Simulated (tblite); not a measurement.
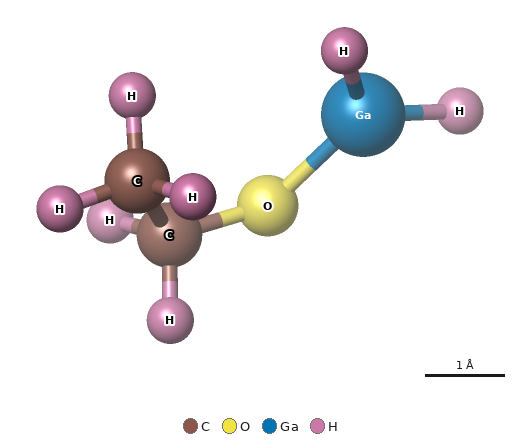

**Figure 1.** The structure as given in the input (ball-and-stick view, seen at a tilt). Sticks mark near contacts.

# Geometry relaxation of C2H7GaO (part 1 of 2)

C2H7GaO, SMILES CC[O][GaH2], computed with GFN1-xTB, R-SCC (tblite 0.8.0).

The geometry comes from this level: PBE0-D4/def2-TZVP.

Input (xtb_job.py):
```python
import json
import numpy as np
from tblite.interface import Calculator
from tblite.interface import symbols_to_numbers
from scipy.optimize import minimize

symbols = list(map(str, np.loadtxt("start.xyz", skiprows=2, usecols=0, dtype=str, ndmin=1)))
numbers = np.array(symbols_to_numbers(symbols))
positions = np.loadtxt("start.xyz", skiprows=2, usecols=(1, 2, 3), ndmin=2) / 0.5291772

calc = Calculator("GFN1-xTB", numbers, positions, charge=0, uhf=0)
calc.set("verbosity", 0)
calc.set("accuracy", 0.01)
last, frames, energies, grads = [None], [], [], []

def fun(x):
    calc.update(x.reshape(-1, 3))
    last[0] = calc.singlepoint(last[0])
    return float(last[0].get('energy')), last[0].get('gradient').ravel()

def show(x):
    e, g = fun(x)
    frames.append(x.reshape(-1, 3).tolist())
    energies.append(e)
    grads.append(g.reshape(-1, 3).tolist())
    print(f"{len(energies) - 1:4d} {e:16.9f} {np.abs(g).max():12.3e} {np.linalg.norm(g):12.3e}")

print("step      energy/Eh       max grad     grad norm")
show(positions.ravel())
opt = minimize(fun, positions.ravel(), jac=True, method="BFGS", callback=show, options={"gtol": 3e-05, "maxiter": 500})
print("converged:", opt.success, "-", opt.message)
fun(opt.x)
wfn = last[0]
final = opt.x.reshape(-1, 3)
print("final geometry (angstrom)")
for s, p in zip(symbols, final * 0.529177210903):
    print(f"{s:<2} {p[0]:12.6f} {p[1]:12.6f} {p[2]:12.6f}")
print(f"total energy: {wfn.get('energy') * 627.5095:.8f} kcal/mol")
eps = np.atleast_2d(wfn.get("orbital-energies")) * 27.211386
occ = np.atleast_2d(wfn.get("orbital-occupations"))
filled = occ.sum(axis=0) if eps.shape[0] == 1 else occ[0]
homo = np.nonzero(filled > 0.5)[0].max()
print("  MO   occupation   energy/eV")
for i in range(max(0, homo - 4), min(eps.shape[1], homo + 5)):
    print(f"{i + 1:4d} {filled[i]:10.4f} {eps[0, i]:12.4f}")
mu = wfn.get("dipole") * 2.541746
print(f"dipole: {np.linalg.norm(mu):.4f} D, components " + " ".join(f"{c:.4f}" for c in mu))
q = wfn.get("charges")
print("Charges:", " ".join(f"{s}{i + 1}={c:+.4f}" for i, (s, c) in enumerate(zip(symbols, q))))
out = {k: np.asarray(wfn.get(k)).tolist() for k in ("energy", "gradient", "charges", "dipole", "orbital-energies", "orbital-occupations")}
out.update(symbols=symbols, positions=(positions * 0.529177210903).tolist(), final=final.tolist(), frames=frames, step_energies=energies, grads=grads, success=bool(opt.success))
json.dump(out, open("results.json", "w"))
```

File start.xyz:
```
11

C     -0.350000     1.241000     0.150900
C     -0.953100    -0.089400     0.543000
O     -0.214800    -1.221800     0.168500
Ga     1.330300    -1.387400    -0.699400
H     -0.996200     2.056600     0.485600
H      0.634400     1.384000     0.605500
H     -0.236700     1.325400    -0.933600
H     -1.089200    -0.118800     1.632300
H     -1.955000    -0.177300     0.102100
H      2.110300    -0.126600    -1.189100
H      1.720000    -2.885700    -0.865800
```

Run as:
```bash
python xtb_job.py
```

The program's output:
```
step      energy/Eh       max grad     grad norm
   0    -14.054565960    1.254e-02    2.972e-02
   1    -14.055280305    8.380e-03    2.007e-02
   2    -14.056087626    6.277e-03    1.359e-02
   3    -14.056292912    5.706e-03    1.106e-02
   4    -14.056467315    4.201e-03    8.102e-03
   5    -14.056570152    3.763e-03    8.128e-03
   6    -14.056708930    5.039e-03    9.205e-03
   7    -14.056836625    5.079e-03    8.500e-03
   8    -14.056932848    2.893e-03    6.458e-03
   9    -14.056995806    2.266e-03    5.875e-03
  10    -14.057062042    2.083e-03    6.386e-03
  11    -14.057132468    2.958e-03    6.640e-03
  12    -14.057201223    3.176e-03    6.346e-03
  13    -14.057272907    2.701e-03    6.422e-03
  14    -14.057356037    3.538e-03    7.243e-03
  15    -14.057452135    3.966e-03    7.837e-03
  16    -14.057549513    3.342e-03    7.111e-03
  17    -14.057624670    2.791e-03    5.794e-03
  18    -14.057678720    3.390e-03    5.470e-03
  19    -14.057733929    3.429e-03    5.896e-03
  20    -14.057796419    2.738e-03    6.223e-03
  21    -14.057859838    2.992e-03    5.807e-03
  22    -14.057911752    2.571e-03    4.793e-03
  23    -14.057946216    1.543e-03    4.098e-03
  24    -14.057973227    2.281e-03    4.073e-03
  25    -14.058006015    3.558e-03    4.500e-03
  26    -14.058046538    3.827e-03    4.804e-03
  27    -14.058084098    2.655e-03    4.194e-03
  28    -14.058108249    1.174e-03    3.153e-03
  29    -14.058123466    1.086e-03    2.853e-03
  30    -14.058139662    1.258e-03    3.229e-03
  31    -14.058160741    1.558e-03    3.628e-03
  32    -14.058180996    1.517e-03    3.167e-03
  33    -14.058193647    9.453e-04    2.171e-03
  34    -14.058200362    7.986e-04    1.771e-03
  35    -14.058205832    8.534e-04    1.817e-03
  36    -14.058211509    7.245e-04    1.700e-03
  37    -14.058215238    5.538e-04    1.096e-03
  38    -14.058216567    2.091e-04    5.730e-04
  39    -14.058217001    2.102e-04    4.486e-04
  40    -14.058217341    1.904e-04    4.186e-04
  41    -14.058217656    1.953e-04    3.465e-04
  42    -14.058217835    1.013e-04    2.396e-04
  43    -14.058217918    7.098e-05    1.957e-04
  44    -14.058217985    6.863e-05    2.013e-04
  45    -14.058218078    1.193e-04    2.230e-04
  46    -14.058218181    1.134e-04    2.136e-04
  47    -14.058218254    6.120e-05    1.567e-04
  48    -14.058218289    4.372e-05    1.082e-04
  49    -14.058218306    3.993e-05    9.127e-05
  50    -14.058218321    3.634e-05    8.785e-05
  51    -14.058218336    4.810e-05    8.360e-05
  52    -14.058218348    4.136e-05    6.491e-05
  53    -14.058218353    1.897e-05    3.571e-05
converged: True - Optimization terminated successfully.
final geometry (angstrom)
C     -0.440155     1.330787     0.198582
C     -0.940781    -0.072863     0.535270
O     -0.064800    -1.077834     0.077280
Ga     1.446880    -1.481790    -0.762703
H     -1.142249     2.078998     0.567520
H      0.535653     1.500497     0.660182
H     -0.338176     1.441811    -0.883707
H     -1.057522    -0.156995     1.628072
H     -1.934299    -0.215658     0.079799
H      2.328583    -0.353097    -1.303806
H      1.606865    -2.993855    -0.796488
total energy: -8821.66556966 kcal/mol
  MO   occupation   energy/eV
   8     2.0000     -13.6142
   9     2.0000     -13.5601
  10     2.0000     -12.5601
  11     2.0000     -11.9025
  12     2.0000     -11.7047
  13     0.0000      -4.6632
  14     0.0000      -4.4108
  15     0.0000      -3.6672
  16     0.0000      -3.1826
dipole: 1.2916 D, components 0.5817 1.0923 -0.3698
Charges: C1=-0.1019 C2=+0.2157 O3=-0.5254 Ga4=+0.4730 H5=+0.0248 H6=+0.0363 H7=+0.0363 H8=+0.0113 H9=+0.0113 H10=-0.0975 H11=-0.0841
```

Trajectory as extended XYZ (Å, eV, eV/Å), 19 of the 54 frames kept, from step=0 to step=53:
```
11
Properties=species:S:1:pos:R:3:forces:R:3 step=0 energy=-382.44422
C    -0.3500    1.2410    0.1509    0.1334   0.4797  -0.0927
C    -0.9531   -0.0894    0.5430   -0.6448  -0.3478   0.3789
O    -0.2148   -1.2218    0.1685    0.5485   0.1198  -0.3150
Ga    1.3303   -1.3874   -0.6994    0.5044  -0.3635  -0.2762
H    -0.9962    2.0566    0.4856   -0.0070  -0.0851   0.0071
H     0.6344    1.3840    0.6055    0.0059  -0.0797   0.0363
H    -0.2367    1.3254   -0.9336   -0.0255  -0.0821  -0.0198
H    -1.0892   -0.1188    1.6323   -0.0107   0.1425   0.2050
H    -1.9550   -0.1773    0.1021   -0.1862   0.1306  -0.1044
H     2.1103   -0.1266   -1.1891   -0.1653  -0.3454   0.1081
H     1.7200   -2.8857   -0.8658   -0.1529   0.4310   0.0726
11
Properties=species:S:1:pos:R:3:forces:R:3 step=3 energy=-382.49122
C    -0.3497    1.2514    0.1504   -0.1436  -0.2170   0.0892
C    -0.9709   -0.0992    0.5535    0.2000   0.1557  -0.1193
O    -0.1903   -1.2084    0.1541    0.0709   0.2934  -0.0514
Ga    1.3565   -1.4033   -0.7139    0.0807   0.0569  -0.0504
H    -0.9986    2.0565    0.4870   -0.0523   0.0906   0.0261
H     0.6354    1.3796    0.6081   -0.0397  -0.0572   0.0193
H    -0.2383    1.3208   -0.9355   -0.0352  -0.0572   0.0279
H    -1.0911   -0.1126    1.6463   -0.0397  -0.0117   0.0547
H    -1.9682   -0.1719    0.0962   -0.0666  -0.0134   0.0069
H     2.1025   -0.1453   -1.1839    0.0326  -0.0932  -0.0139
H     1.7126   -2.8675   -0.8622   -0.0072  -0.1469   0.0108
11
Properties=species:S:1:pos:R:3:forces:R:3 step=6 energy=-382.50254
C    -0.3596    1.2469    0.1561    0.0243   0.2591  -0.0232
C    -0.9690   -0.0918    0.5521   -0.1603  -0.0263   0.0920
O    -0.1724   -1.1792    0.1429    0.0567   0.0138  -0.0329
Ga    1.3710   -1.4058   -0.7223   -0.0454  -0.0742   0.0272
H    -1.0029    2.0624    0.4892   -0.0014   0.0101   0.0004
H     0.6296    1.3719    0.6105   -0.0828  -0.0396   0.0151
H    -0.2430    1.3131   -0.9313   -0.0543  -0.0378   0.0652
H    -1.0947   -0.1119    1.6511    0.0061  -0.0367  -0.1234
H    -1.9742   -0.1713    0.0967    0.1097  -0.0295   0.0604
H     2.1061   -0.1577   -1.1854    0.1671   0.0778  -0.0970
H     1.7091   -2.8765   -0.8597   -0.0198  -0.1165   0.0163
11
Properties=species:S:1:pos:R:3:forces:R:3 step=9 energy=-382.51034
C    -0.3690    1.2584    0.1610   -0.0215   0.0199   0.0113
C    -0.9729   -0.0841    0.5541    0.0430  -0.0129  -0.0240
O    -0.1558   -1.1524    0.1324   -0.0463  -0.1049   0.0298
Ga    1.3797   -1.4126   -0.7274    0.0685  -0.0450  -0.0369
H    -1.0084    2.0722    0.4919   -0.0531   0.1161   0.0256
H     0.6184    1.3629    0.6148    0.0208   0.0582   0.0542
H    -0.2523    1.3042   -0.9234   -0.0376   0.0542  -0.0489
H    -1.0975   -0.1157    1.6467    0.0101  -0.0362   0.0590
H    -1.9717   -0.1747    0.1017   -0.0444  -0.0395  -0.0366
H     2.1255   -0.1622   -1.1960    0.1165  -0.0468  -0.0642
H     1.7042   -2.8960   -0.8560   -0.0562   0.0369   0.0306
11
Properties=species:S:1:pos:R:3:forces:R:3 step=12 energy=-382.51593
C    -0.3774    1.2717    0.1653   -0.0465  -0.1360   0.0314
C    -0.9738   -0.0819    0.5544    0.0474  -0.0174  -0.0263
O    -0.1492   -1.1475    0.1284    0.0095   0.0228  -0.0068
Ga    1.3921   -1.4209   -0.7343   -0.0012   0.1431  -0.0035
H    -1.0173    2.0911    0.4962    0.0337  -0.0399  -0.0176
H     0.6113    1.3649    0.6239   -0.0410   0.1084  -0.0137
H    -0.2637    1.3059   -0.9221   -0.0129   0.1105   0.0359
H    -1.0977   -0.1231    1.6482    0.0176  -0.0113   0.0103
H    -1.9729   -0.1821    0.1016    0.0003  -0.0121  -0.0194
H     2.1548   -0.1716   -1.2121    0.0273  -0.1633  -0.0098
H     1.6937   -2.9065   -0.8495   -0.0343  -0.0048   0.0194
11
Properties=species:S:1:pos:R:3:forces:R:3 step=15 energy=-382.52276
C    -0.3922    1.2764    0.1735    0.0516   0.0952  -0.0326
C    -0.9725   -0.0839    0.5537   -0.0941  -0.0468   0.0551
O    -0.1379   -1.1390    0.1215    0.0770   0.0793  -0.0471
Ga    1.4075   -1.4181   -0.7432   -0.1311  -0.0823   0.0789
H    -1.0248    2.1082    0.4998    0.0116  -0.2040   0.0012
H     0.5966    1.3821    0.6336   -0.0640   0.0562  -0.0567
H    -0.2801    1.3230   -0.9155    0.0138   0.0617   0.0804
H    -1.0953   -0.1341    1.6508    0.0179  -0.0045  -0.0940
H    -1.9737   -0.1931    0.0989    0.0895   0.0004   0.0333
H     2.1976   -0.2042   -1.2351    0.0547  -0.0232  -0.0307
H     1.6747   -2.9171   -0.8381   -0.0268   0.0680   0.0122
11
Properties=species:S:1:pos:R:3:forces:R:3 step=18 energy=-382.52893
C    -0.4042    1.2831    0.1801    0.0184   0.0253  -0.0115
C    -0.9729   -0.0858    0.5541    0.0774   0.0781  -0.0469
O    -0.1214   -1.1213    0.1113   -0.0217   0.0182   0.0114
Ga    1.4119   -1.4207   -0.7456    0.0044  -0.0722   0.0017
H    -1.0345    2.1078    0.5053   -0.1743  -0.0499   0.1006
H     0.5786    1.4042    0.6384    0.0807   0.0046   0.0050
H    -0.2943    1.3453   -0.9038    0.0373   0.0020  -0.0719
H    -1.0917   -0.1455    1.6472    0.0024  -0.0047   0.0126
H    -1.9685   -0.2042    0.0985   -0.0096  -0.0056  -0.0082
H     2.2433   -0.2404   -1.2596   -0.0001  -0.0174   0.0002
H     1.6537   -2.9225   -0.8259   -0.0149   0.0217   0.0071
11
Properties=species:S:1:pos:R:3:forces:R:3 step=21 energy=-382.53385
C    -0.4110    1.2955    0.1834   -0.0343  -0.0049   0.0195
C    -0.9675   -0.0792    0.5507    0.0324  -0.0062  -0.0181
O    -0.1080   -1.1032    0.1027   -0.0141  -0.0587   0.0103
Ga    1.4163   -1.4312   -0.7475    0.0943   0.1422  -0.0581
H    -1.0640    2.0980    0.5224   -0.0768  -0.0073   0.0439
H     0.5726    1.4222    0.6420    0.0119   0.0249  -0.0010
H    -0.3009    1.3633   -0.9015    0.0063   0.0247  -0.0111
H    -1.0881   -0.1540    1.6438    0.0244   0.0509  -0.0064
H    -1.9636   -0.2126    0.0979    0.0164   0.0502  -0.0206
H     2.2792   -0.2726   -1.2788   -0.0692  -0.0620   0.0412
H     1.6350   -2.9262   -0.8151    0.0089  -0.1539   0.0005
11
Properties=species:S:1:pos:R:3:forces:R:3 step=24 energy=-382.53694
C    -0.4190    1.3049    0.1876   -0.0079   0.0089   0.0041
C    -0.9617   -0.0768    0.5473   -0.0054  -0.0387   0.0046
O    -0.0982   -1.0956    0.0968    0.0304  -0.0327  -0.0157
Ga    1.4266   -1.4317   -0.7531   -0.0005  -0.1173   0.0045
H    -1.0904    2.0906    0.5376    0.0205  -0.0271  -0.0105
H     0.5666    1.4396    0.6448   -0.0685   0.0313  -0.0063
H    -0.3070    1.3808   -0.8988   -0.0310   0.0340   0.0600
H    -1.0829   -0.1565    1.6407    0.0309   0.0549  -0.0217
H    -1.9583   -0.2150    0.0952    0.0329   0.0547  -0.0187
H     2.3038   -0.3013   -1.2917   -0.0070   0.0605   0.0017
H     1.6205   -2.9392   -0.8063    0.0056  -0.0284  -0.0021
```

Time and hardware: the tblite run behind this (11 atoms in its input) took 2.2 s (wall time) on one thread of Intel Xeon at 2.5 GHz (Skylake/Cascade Lake). The host was shared, so the time is rough.
